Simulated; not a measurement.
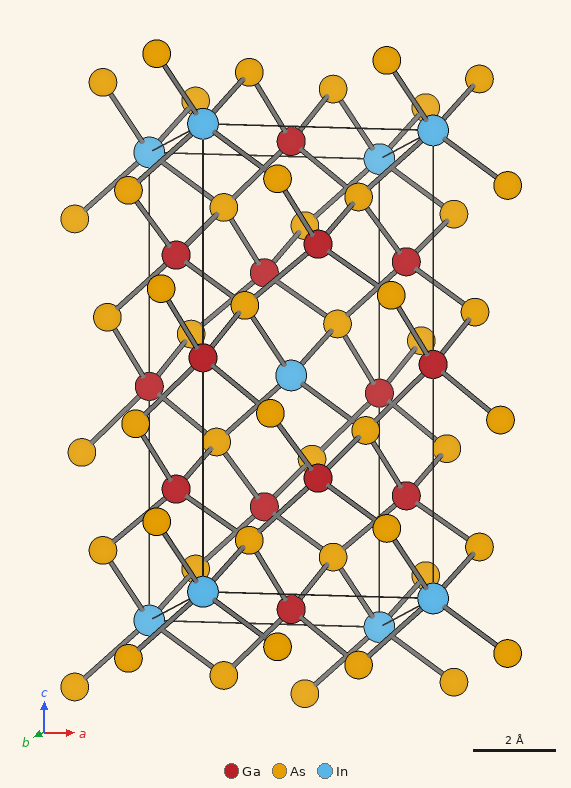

View from a general direction, drawn as a ball-and-stick model. The conventional unit cell is outlined; an atom on or near a face, edge or corner is repeated at each equivalent position. A few atoms beyond the faces are included.

InGa3As4, space group I-42m (No. 121), a = 5.78 Å, b = 5.78 Å, c = 11.54 Å, α = 90.00°, β = 90.00°, γ = 90.00°.

The numbers come from difference of finished runs, DFT, PBE with spin-orbit coupling, plane waves, PAW, using plane-wave cutoff 420 eV.

Classify it as metallic or gapped, with the value.

Answer. A semiconductor at this level, with a gap of 0.06 eV.

The initial geometry was a structure type filled with these elements by a generator (whether the compound takes this form wasn't checked). Earlier steps of the study may have refined or changed the cell and positions. An electronic-structure calculation with the program was run on it.
